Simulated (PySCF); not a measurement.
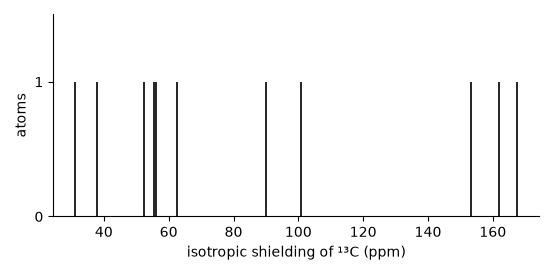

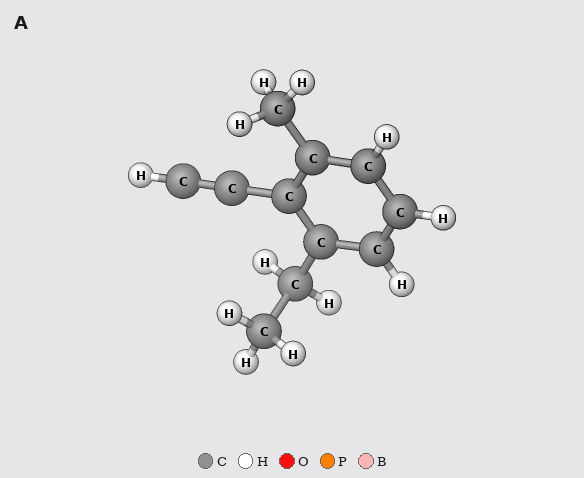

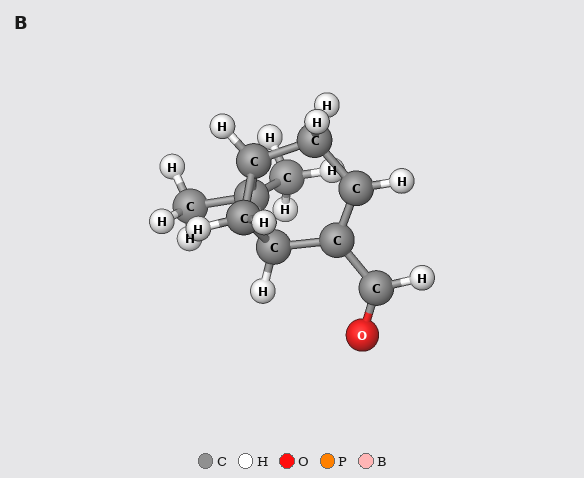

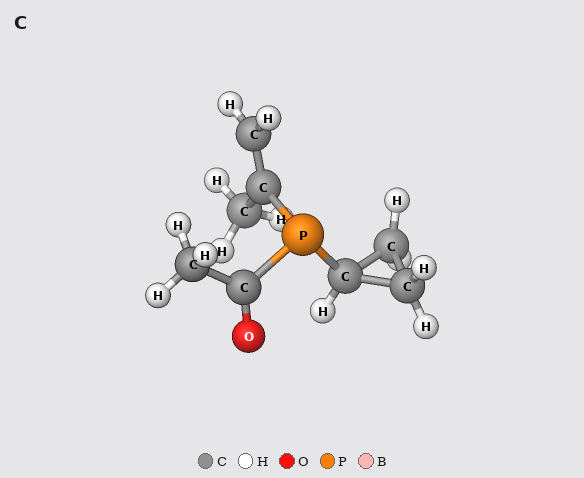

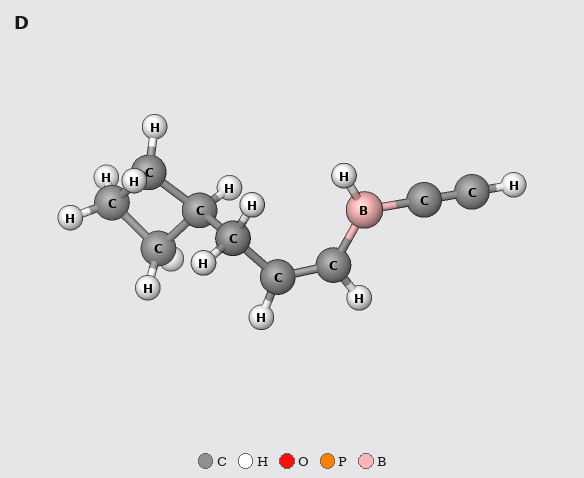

The sticks are computed shieldings of one of the molecules, for one fixed geometry (GFN2-xTB) with near-equal lines merged to their mean. Low shielding means a high chemical shift. Method: GIAO PBE0/pcSseg-1 NMR shielding, non-relativistic, gas phase (PySCF 2.14.0).

> Which molecule gives this pattern?

A, `C#Cc1c(C)cccc1CC`. Its 11 C atoms give lines at 31.2, 37.8, 52.3, 55.3, 56.0, 62.7, 90.0, 100.7, 153.3, 161.8, 167.5 ppm.

The geometry is semi-empirical. Around B, P such bond lengths and angles can be off by a tenth of an ångström or more and by several degrees, and values that hang on the shape move with them.

Cost: 4 timed runs behind this (PBE0/pcSseg-1 NMR shielding; inputs of 23 to 25 atoms) took 64 to 96 s of wall time each, on one thread of Arm Neoverse N1 or Intel Xeon Platinum 8488C. The hosts were shared with other jobs.
